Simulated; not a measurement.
Molecular dynamics of Mo16N (part 1 of 4)

Mo16N (defect cell, 17 atoms in the cell), computed with DFT PBE, scalar-relativistic, plane waves, PAW, no spin polarisation.

It belongs to a series of runs on one base structure; here: dynamics from the start. Figures and captions count atoms from 1; the log counts them from 0 in places.

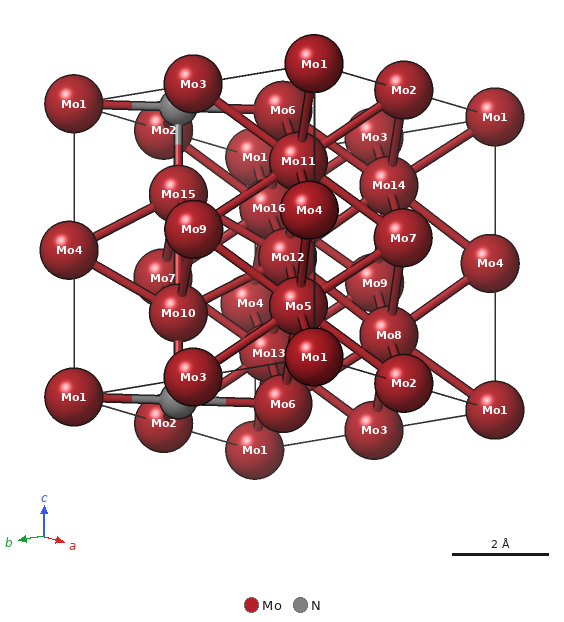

The structure as given in the input (ball-and-stick view of the cell of the calculation, seen at an oblique angle; atoms are numbered from 1 in the order of the input). An atom can appear more than once, as a periodic image.

The input:
```yaml
crystal:
  lattice:
    - [6.3, 0.0, 0.0]
    - [0.0, 6.3, 0.0]
    - [0.0, 0.0, 6.3]
  atoms:
    - { symbol: Mo, position: [-0.00535067, -0.001852, -0.0002289] }
    - { symbol: Mo, position: [0.49116602, -0.00183358, -0.00022121] }
    - { symbol: Mo, position: [-0.00534499, 0.50164149, -0.00022813] }
    - { symbol: Mo, position: [-0.01659467, 0.00938568, 0.49977337] }
    - { symbol: Mo, position: [0.24291296, 0.24990486, 0.25315249] }
    - { symbol: Mo, position: [0.49116578, 0.50163347, -0.00022066] }
    - { symbol: Mo, position: [0.50238826, 0.00939146, 0.49977414] }
    - { symbol: Mo, position: [0.74293404, 0.24990005, 0.24433729] }
    - { symbol: Mo, position: [-0.01658901, 0.49041946, 0.49977377] }
    - { symbol: Mo, position: [0.24289412, 0.74991036, 0.29739318] }
    - { symbol: Mo, position: [0.24291457, 0.24990631, 0.74639755] }
    - { symbol: Mo, position: [0.50239612, 0.49039861, 0.49977308] }
    - { symbol: Mo, position: [0.742918, 0.74989971, 0.25314291] }
    - { symbol: Mo, position: [0.7429281, 0.24990071, 0.75520865] }
    - { symbol: Mo, position: [0.24293584, 0.74991064, 0.70215129] }
    - { symbol: Mo, position: [0.74293561, 0.74990012, 0.74640617] }
    - { symbol: "N", position: [0.24297632, 0.74990515, -0.00022329] }
basis:
  ecutwfc: 420.0
kpoints:
  mp_grid: { grid: [3, 3, 3] }
hamiltonian:
  xc: pbe
scf:
  occupations: { method: fermi_dirac, width: 0.15 }
  lower_state_search: "off"
md:
  timestep: 1
  n_steps: 180
  ensemble: nve
  temperature: 3000.0
  initial_velocities: maxwell_boltzmann
  seed: 756816
```

Run as:
```bash
dft run input.yaml --threads 4 --pin off --max-ram 10240MiB --backend cpu --events-out ev --progress --plain --runs-dir out
```

The program's output:
```
Warning: md: disabling space-group detection — thermal motion breaks the input geometry's symmetry, so no spatial operation reduces the k-mesh or symmetrises the density; time reversal is kept, so that k and −k are solved as one point where they differ and the mesh holds both, and exact exchange and, on two spinor components, a DFT+U term hold to it where the run has them: on two components no moment then forms, and a state that bears one, which a typed moment (crystal.atoms[].spin; refused beside efield: under a hybrid functional) reaches, can lie lower, under hf by electronvolts; crystal.symmetry.detect: false (a key that needs symmetry detection or time reversal refuses this as the deck is read) with time_reversal: false beside it drops time reversal too
band count auto-derived: 142 (N_el = 229.0; filled up to band 115; 138 by the electrons, moments and atoms)
Engine: dft, x86_64-unknown-linux-gnu
Pseudopotentials: kind: paw
Pseudopotential: Mo, paw, valence charge 14, recommended cutoff 420 eV (normal), Mo.paw
Pseudopotential: N, paw, valence charge 5, recommended cutoff 420 eV (normal), N.paw
Functional definition: PBE
  parameter kappa = 0.804
  parameter beta = 0.06672455060314922
  exchange = pbe_x(kappa = kappa, mu = beta*pi^2/3)
  correlation = pbe_c(beta = beta)
Crystal: 17 atoms, lattice volume = 250.047 Å³
Basis set: ecut = 420 eV, 4945 PW (Γ), exchange–correlation on 90×90×90 points (8 copies of the dense FFT grid, shifted against one another)
Bands: 142, of which v1, the nominal top of the filled ones, is band 115 counted from 1 (114 counted from 0)
Symmetry: 1 space group operations
k-points: 14 of 27 (time reversal used)
Non-local potential: Mo, projectors of the file, l = 0: 3, l = 1: 2, l = 2: 2, l = 3: 1
Non-local potential: N, projectors of the file, l = 0: 2, l = 1: 2, l = 2: 1
PAW form: soft (Blöchl's): semilocal exchange-correlation on the pseudo side does not see the compensation charge
PAW one-centre angular grid: Mo, 590 points (default); XC on 64 Gauss nodes
PAW one-centre angular grid: N, 110 points (default); XC on 64 Gauss nodes
Initial density: superposition of atomic densities (neutral atoms: chi_scale 0, normalization atom), corrected by the library's trained network
Initial wavefunctions: pseudopotential atomic-orbital guess
Functional: x = pbe(κ = 0.804, μ = 0.2195149727645171), c = pbe(β = 0.06672455060314922)
SCF iter   1: F=—  HF=-79679.488530 eV  |F-HF|=—  |Δ(HF+E_count)|=         —  Δρ=5.92e-3  dr2=1.07e-1  ethr=1.77e-3  ⟨swp⟩=5.0  Hψ=6565  notcnv=0
preconditioner: auto → Kerker (q_TF=auto, 2.689 Å⁻¹)  [metal: Δε(μ)=0.025 eV  Ē_g=4.951 eV  σ=0.150 eV  W_gap=0.04  n_scr=80 (ndim 8)  ℏωp=23.6 eV  f_vac=0.000  D(μ)=10.93/eV (n_scr^D=80)]
SCF iter   2: F=—  HF=-79679.480551 eV  |F-HF|=—  |Δ(HF+E_count)|=   7.98e-3  Δρ=3.13e-3  dr2=2.85e-2  ethr=4.66e-5  ⟨swp⟩=1.1  Hψ=2297  notcnv=0
SCF iter   3: F=—  HF=-79679.477532 eV  |F-HF|=—  |Δ(HF+E_count)|=   3.02e-3  Δρ=4.55e-4  dr2=5.58e-4  ethr=1.24e-5  ⟨swp⟩=2.0  Hψ=2402  notcnv=0
SCF iter   4: F=—  HF=-79679.477451 eV  |F-HF|=—  |Δ(HF+E_count)|=   8.02e-5  Δρ=9.79e-5  dr2=3.33e-5  ethr=2.44e-7  ⟨swp⟩=2.0  Hψ=2683  notcnv=0
SCF iter   5: F=—  HF=-79679.477540 eV  |F-HF|=—  |Δ(HF+E_count)|=   8.82e-5  Δρ=2.23e-5  dr2=2.11e-6  ethr=1.46e-8  ⟨swp⟩=2.0  Hψ=2705  notcnv=0
SCF iter   6: F=—  HF=-79679.477253 eV  |F-HF|=—  |Δ(HF+E_count)|=   2.87e-4  Δρ=4.06e-6  dr2=7.27e-8  ethr=9.21e-10  ⟨swp⟩=2.0  Hψ=2718  notcnv=0
SCF iter   7: F=-79679.477253 eV  HF=-79679.477253 eV  |F-HF|=1.59e-9  |Δ(HF+E_count)|=   5.37e-9  Δρ=7.35e-7  dr2=2.19e-9  ethr=7.42e-12  ⟨swp⟩=4.0  Hψ=6052  notcnv=0
SCF 1 converged in 7 iterations: F = -79679.477253 eV  dr2 = 2.19e-9
  greatest PAW one-centre occupation: 0.998 electrons in one spin orbital (limit 2), on the Mo atom at site 9 (counted from 0), in its partial waves of l = 0
md step     0: t =     0.00 fs  T =  3000.0 K  F+E_penalty+E_count = -79679.47725266 eV  E_kin = 6.204480 eV  conserved = -79673.27277271 eV  (7 SCF iters)
Initial density: handed on by an earlier stage of this run
Initial wavefunctions: those handed on with the density
iter 1 solved again at ethr=4.43e-6 eV; its pass at ethr=3.10e-3 eV (dr2=1.02e-2 eV) is discarded
SCF iter   1: F=—  HF=-79679.462789 eV  |F-HF|=—  |Δ(HF+E_count)|=         —  Δρ=2.00e-3  dr2=9.30e-3  ethr=4.43e-6  ⟨swp⟩=2.1  Hψ=9261  notcnv=0
preconditioner: auto → Kerker (q_TF=auto, 2.689 Å⁻¹)  [metal: Δε(μ)=0.034 eV  Ē_g=4.952 eV  σ=0.150 eV  W_gap=0.06  n_scr=80 (ndim 8)  ℏωp=23.6 eV  f_vac=0.000  D(μ)=11.02/eV (n_scr^D=92)]
SCF iter   2: F=—  HF=-79679.462146 eV  |F-HF|=—  |Δ(HF+E_count)|=   6.43e-4  Δρ=1.17e-3  dr2=3.33e-3  ethr=4.06e-6  ⟨swp⟩=1.0  Hψ=1988  notcnv=0
SCF iter   3: F=—  HF=-79679.461751 eV  |F-HF|=—  |Δ(HF+E_count)|=   3.95e-4  Δρ=1.24e-4  dr2=4.91e-5  ethr=1.45e-6  ⟨swp⟩=2.0  Hψ=2690  notcnv=0
SCF iter   4: F=—  HF=-79679.461827 eV  |F-HF|=—  |Δ(HF+E_count)|=   7.61e-5  Δρ=3.19e-5  dr2=3.80e-6  ethr=2.14e-8  ⟨swp⟩=2.0  Hψ=2728  notcnv=0
SCF iter   5: F=—  HF=-79679.461534 eV  |F-HF|=—  |Δ(HF+E_count)|=   2.94e-4  Δρ=9.18e-6  dr2=2.42e-7  ethr=1.66e-9  ⟨swp⟩=2.0  Hψ=2786  notcnv=0
SCF iter   6: F=-79679.461534 eV  HF=-79679.461534 eV  |F-HF|=3.89e-9  |Δ(HF+E_count)|=   4.17e-8  Δρ=1.63e-6  dr2=7.57e-9  ethr=7.42e-12  ⟨swp⟩=3.1  Hψ=7136  notcnv=0
SCF 2 converged in 6 iterations: F = -79679.461534 eV  dr2 = 7.57e-9
  greatest PAW one-centre occupation: 0.998 electrons in one spin orbital (limit 2), on the Mo atom at site 14 (counted from 0), in its partial waves of l = 0
md step     1: t =     1.00 fs  T =  2992.4 K  F+E_penalty+E_count = -79679.46153351 eV  E_kin = 6.188860 eV  conserved = -79673.27267318 eV  (6 SCF iters)
[... from here on the SCF iterations and repeated set-up lines of each step are left out, up to the last step ...]
SCF 3 converged in 6 iterations: F = -79679.416549 eV  dr2 = 7.01e-9
md step     2: t =     2.00 fs  T =  2970.8 K  F+E_penalty+E_count = -79679.41654907 eV  E_kin = 6.144073 eV  conserved = -79673.27247634 eV  (6 SCF iters)
md step     3: t =     3.00 fs  T =  2936.4 K  F+E_penalty+E_count = -79679.34523563 eV  E_kin = 6.073022 eV  conserved = -79673.27221316 eV  (6 SCF iters)
md step     4: t =     4.00 fs  T =  2891.3 K  F+E_penalty+E_count = -79679.25159107 eV  E_kin = 5.979671 eV  conserved = -79673.27192050 eV  (6 SCF iters)
md step     5: t =     5.00 fs  T =  2837.5 K  F+E_penalty+E_count = -79679.14011215 eV  E_kin = 5.868476 eV  conserved = -79673.27163603 eV  (3 SCF iters)
md step     6: t =     6.00 fs  T =  2777.3 K  F+E_penalty+E_count = -79679.01522861 eV  E_kin = 5.743839 eV  conserved = -79673.27139004 eV  (3 SCF iters)
md step     7: t =     7.00 fs  T =  2712.4 K  F+E_penalty+E_count = -79678.88081039 eV  E_kin = 5.609606 eV  conserved = -79673.27120420 eV  (3 SCF iters)
md step     8: t =     8.00 fs  T =  2644.2 K  F+E_penalty+E_count = -79678.73981404 eV  E_kin = 5.468725 eV  conserved = -79673.27108938 eV  (3 SCF iters)
md step     9: t =     9.00 fs  T =  2573.8 K  F+E_penalty+E_count = -79678.59411075 eV  E_kin = 5.323067 eV  conserved = -79673.27104379 eV  (3 SCF iters)
md step    10: t =    10.00 fs  T =  2501.5 K  F+E_penalty+E_count = -79678.44450438 eV  E_kin = 5.173450 eV  conserved = -79673.27105456 eV  (6 SCF iters)
md step    11: t =    11.00 fs  T =  2427.2 K  F+E_penalty+E_count = -79678.29091254 eV  E_kin = 5.019810 eV  conserved = -79673.27110236 eV  (3 SCF iters)
md step    12: t =    12.00 fs  T =  2350.6 K  F+E_penalty+E_count = -79678.13265614 eV  E_kin = 4.861491 eV  conserved = -79673.27116534 eV  (3 SCF iters)
md step    13: t =    13.00 fs  T =  2271.4 K  F+E_penalty+E_count = -79677.96879019 eV  E_kin = 4.697567 eV  conserved = -79673.27122320 eV  (3 SCF iters)
md step    14: t =    14.00 fs  T =  2189.0 K  F+E_penalty+E_count = -79677.79841311 eV  E_kin = 4.527152 eV  conserved = -79673.27126108 eV  (3 SCF iters)
md step    15: t =    15.00 fs  T =  2103.1 K  F+E_penalty+E_count = -79677.62090982 eV  E_kin = 4.349640 eV  conserved = -79673.27127001 eV  (2 SCF iters)
md step    16: t =    16.00 fs  T =  2013.8 K  F+E_penalty+E_count = -79677.43610743 eV  E_kin = 4.164862 eV  conserved = -79673.27124587 eV  (3 SCF iters)
md step    17: t =    17.00 fs  T =  1921.1 K  F+E_penalty+E_count = -79677.24434408 eV  E_kin = 3.973155 eV  conserved = -79673.27118891 eV  (2 SCF iters)
md step    18: t =    18.00 fs  T =  1825.5 K  F+E_penalty+E_count = -79677.04646617 eV  E_kin = 3.775363 eV  conserved = -79673.27110353 eV  (3 SCF iters)
md step    19: t =    19.00 fs  T =  1727.5 K  F+E_penalty+E_count = -79676.84377652 eV  E_kin = 3.572780 eV  conserved = -79673.27099628 eV  (2 SCF iters)
md step    20: t =    20.00 fs  T =  1628.1 K  F+E_penalty+E_count = -79676.63795583 eV  E_kin = 3.367084 eV  conserved = -79673.27087192 eV  (6 SCF iters)
md step    21: t =    21.00 fs  T =  1528.0 K  F+E_penalty+E_count = -79676.43097653 eV  E_kin = 3.160242 eV  conserved = -79673.27073501 eV  (3 SCF iters)
md step    22: t =    22.00 fs  T =  1428.5 K  F+E_penalty+E_count = -79676.22502203 eV  E_kin = 2.954431 eV  conserved = -79673.27059059 eV  (3 SCF iters)
md step    23: t =    23.00 fs  T =  1330.6 K  F+E_penalty+E_count = -79676.02241541 eV  E_kin = 2.751973 eV  conserved = -79673.27044204 eV  (3 SCF iters)
md step    24: t =    24.00 fs  T =  1235.5 K  F+E_penalty+E_count = -79675.82555510 eV  E_kin = 2.555262 eV  conserved = -79673.27029323 eV  (3 SCF iters)
md step    25: t =    25.00 fs  T =  1144.4 K  F+E_penalty+E_count = -79675.63684911 eV  E_kin = 2.366701 eV  conserved = -79673.27014846 eV  (3 SCF iters)
md step    26: t =    26.00 fs  T =  1058.2 K  F+E_penalty+E_count = -79675.45863788 eV  E_kin = 2.188625 eV  conserved = -79673.27001312 eV  (2 SCF iters)
md step    27: t =    27.00 fs  T =   978.3 K  F+E_penalty+E_count = -79675.29309826 eV  E_kin = 2.023204 eV  conserved = -79673.26989411 eV  (3 SCF iters)
md step    28: t =    28.00 fs  T =   905.3 K  F+E_penalty+E_count = -79675.14212815 eV  E_kin = 1.872328 eV  conserved = -79673.26979972 eV  (2 SCF iters)
md step    29: t =    29.00 fs  T =   840.1 K  F+E_penalty+E_count = -79675.00721866 eV  E_kin = 1.737481 eV  conserved = -79673.26973816 eV  (3 SCF iters)
md step    30: t =    30.00 fs  T =   783.1 K  F+E_penalty+E_count = -79674.88933075 eV  E_kin = 1.619615 eV  conserved = -79673.26971582 eV  (6 SCF iters)
md step    31: t =    31.00 fs  T =   734.5 K  F+E_penalty+E_count = -79674.78879705 eV  E_kin = 1.519061 eV  conserved = -79673.26973641 eV  (3 SCF iters)
md step    32: t =    32.00 fs  T =   694.1 K  F+E_penalty+E_count = -79674.70527021 eV  E_kin = 1.435471 eV  conserved = -79673.26979934 eV  (3 SCF iters)
md step    33: t =    33.00 fs  T =   661.4 K  F+E_penalty+E_count = -79674.63773384 eV  E_kin = 1.367834 eV  conserved = -79673.26989964 eV  (3 SCF iters)
md step    34: t =    34.00 fs  T =   635.6 K  F+E_penalty+E_count = -79674.58458159 eV  E_kin = 1.314553 eV  conserved = -79673.27002873 eV  (3 SCF iters)
md step    35: t =    35.00 fs  T =   615.8 K  F+E_penalty+E_count = -79674.54375868 eV  E_kin = 1.273584 eV  conserved = -79673.27017477 eV  (3 SCF iters)
md step    36: t =    36.00 fs  T =   600.8 K  F+E_penalty+E_count = -79674.51294962 eV  E_kin = 1.242625 eV  conserved = -79673.27032421 eV  (2 SCF iters)
md step    37: t =    37.00 fs  T =   589.6 K  F+E_penalty+E_count = -79674.48979034 eV  E_kin = 1.219327 eV  conserved = -79673.27046344 eV  (3 SCF iters)
md step    38: t =    38.00 fs  T =   581.0 K  F+E_penalty+E_count = -79674.47208143 eV  E_kin = 1.201501 eV  conserved = -79673.27058023 eV  (2 SCF iters)
md step    39: t =    39.00 fs  T =   574.1 K  F+E_penalty+E_count = -79674.45798280 eV  E_kin = 1.187318 eV  conserved = -79673.27066463 eV  (3 SCF iters)
md step    40: t =    40.00 fs  T =   568.4 K  F+E_penalty+E_count = -79674.44617450 eV  E_kin = 1.175465 eV  conserved = -79673.27070907 eV  (6 SCF iters)
md step    41: t =    41.00 fs  T =   563.4 K  F+E_penalty+E_count = -79674.43597393 eV  E_kin = 1.165265 eV  conserved = -79673.27070942 eV  (3 SCF iters)
md step    42: t =    42.00 fs  T =   559.3 K  F+E_penalty+E_count = -79674.42740184 eV  E_kin = 1.156737 eV  conserved = -79673.27066485 eV  (3 SCF iters)
md step    43: t =    43.00 fs  T =   556.3 K  F+E_penalty+E_count = -79674.42119073 eV  E_kin = 1.150612 eV  conserved = -79673.27057837 eV  (3 SCF iters)
md step    44: t =    44.00 fs  T =   555.2 K  F+E_penalty+E_count = -79674.41872918 eV  E_kin = 1.148271 eV  conserved = -79673.27045797 eV  (3 SCF iters)
md step    45: t =    45.00 fs  T =   556.8 K  F+E_penalty+E_count = -79674.42193697 eV  E_kin = 1.151621 eV  conserved = -79673.27031571 eV  (3 SCF iters)
md step    46: t =    46.00 fs  T =   562.3 K  F+E_penalty+E_count = -79674.43306930 eV  E_kin = 1.162902 eV  conserved = -79673.27016725 eV  (2 SCF iters)
md step    47: t =    47.00 fs  T =   572.7 K  F+E_penalty+E_count = -79674.45445909 eV  E_kin = 1.184427 eV  conserved = -79673.27003163 eV  (3 SCF iters)
md step    48: t =    48.00 fs  T =   589.1 K  F+E_penalty+E_count = -79674.48821912 eV  E_kin = 1.218291 eV  conserved = -79673.26992852 eV  (2 SCF iters)
md step    49: t =    49.00 fs  T =   612.2 K  F+E_penalty+E_count = -79674.53594058 eV  E_kin = 1.266066 eV  conserved = -79673.26987466 eV  (3 SCF iters)
md step    50: t =    50.00 fs  T =   642.4 K  F+E_penalty+E_count = -79674.59843439 eV  E_kin = 1.328553 eV  conserved = -79673.26988098 eV  (6 SCF iters)
md step    51: t =    51.00 fs  T =   679.6 K  F+E_penalty+E_count = -79674.67556202 eV  E_kin = 1.405611 eV  conserved = -79673.26995068 eV  (3 SCF iters)
md step    52: t =    52.00 fs  T =   723.4 K  F+E_penalty+E_count = -79674.76618874 eV  E_kin = 1.496111 eV  conserved = -79673.27007816 eV  (3 SCF iters)
md step    53: t =    53.00 fs  T =   772.7 K  F+E_penalty+E_count = -79674.86827031 eV  E_kin = 1.598020 eV  conserved = -79673.27025010 eV  (3 SCF iters)
md step    54: t =    54.00 fs  T =   826.1 K  F+E_penalty+E_count = -79674.97905730 eV  E_kin = 1.708609 eV  conserved = -79673.27044850 eV  (3 SCF iters)
md step    55: t =    55.00 fs  T =   882.3 K  F+E_penalty+E_count = -79675.09537952 eV  E_kin = 1.824726 eV  conserved = -79673.27065333 eV  (3 SCF iters)
md step    56: t =    56.00 fs  T =   939.5 K  F+E_penalty+E_count = -79675.21396149 eV  E_kin = 1.943116 eV  conserved = -79673.27084561 eV  (3 SCF iters)
md step    57: t =    57.00 fs  T =   996.4 K  F+E_penalty+E_count = -79675.33172276 eV  E_kin = 2.060713 eV  conserved = -79673.27101004 eV  (2 SCF iters)
md step    58: t =    58.00 fs  T =  1051.6 K  F+E_penalty+E_count = -79675.44602868 eV  E_kin = 2.174893 eV  conserved = -79673.27113566 eV  (3 SCF iters)
md step    59: t =    59.00 fs  T =  1104.2 K  F+E_penalty+E_count = -79675.55487477 eV  E_kin = 2.283659 eV  conserved = -79673.27121548 eV  (3 SCF iters)
md step    60: t =    60.00 fs  T =  1153.6 K  F+E_penalty+E_count = -79675.65700272 eV  E_kin = 2.385757 eV  conserved = -79673.27124605 eV  (6 SCF iters)
```

The PBE dynamics run behind this (17 atoms in its input) took 14 min (wall time) on 4 threads of Intel Xeon Platinum 8488C (Sapphire Rapids), with a peak memory of 1.6 GiB. The host was shared, so the time is rough. The program was a development build.
